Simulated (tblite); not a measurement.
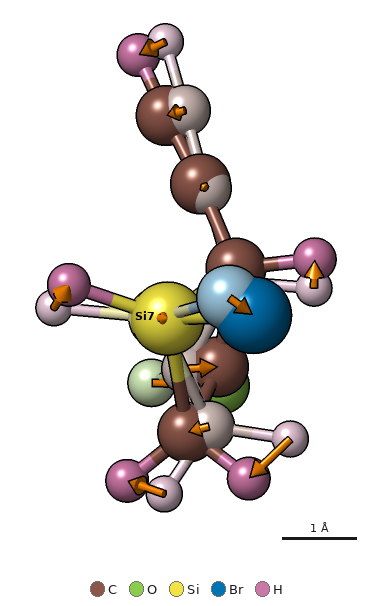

A relaxation of C5H5BrOSi. The starting structure is drawn faded, the final one solid; orange arrows show the displacements, at their true length. The two geometries are superimposed by the best rigid fit.

The picture is a ball-and-stick view, seen from a free direction.

Theory: GFN2-xTB geometry optimisation, gas phase in tblite 0.8.0. 

**Describe the change and its energy.**

Over 72 geometry steps the energy falls by 27.0 kcal/mol. The largest move after the best rigid fit is that of the O atom, 0.95 Å. Largest moves by element: O 0.95 Å, H 0.79 Å, C 0.43 Å, Br 0.41 Å, Si 0.15 Å. Some distances before and after: C–C 2.070 → 2.374 Å, C–Si 1.855 → 1.924 Å, C–H 1.131 → 1.091 Å, C–H 1.074 → 1.048 Å. Among the angles between lasting bonds that change: C–C–C 87.0° → 102.0°, O–C–C 138.2° → 128.9°, C–Si–C 67.4° → 76.7°. Among other motions, torsion angles change about C–Si by about 25°, C–Si by about 25°, C–C by about 25°.

Timing: the GFN2-xTB geometry optimisation behind this (13 atoms in its input) took 1 s of wall time on one thread of Arm Neoverse N1, with a peak memory of 0.18 GiB. The host was shared with other jobs.
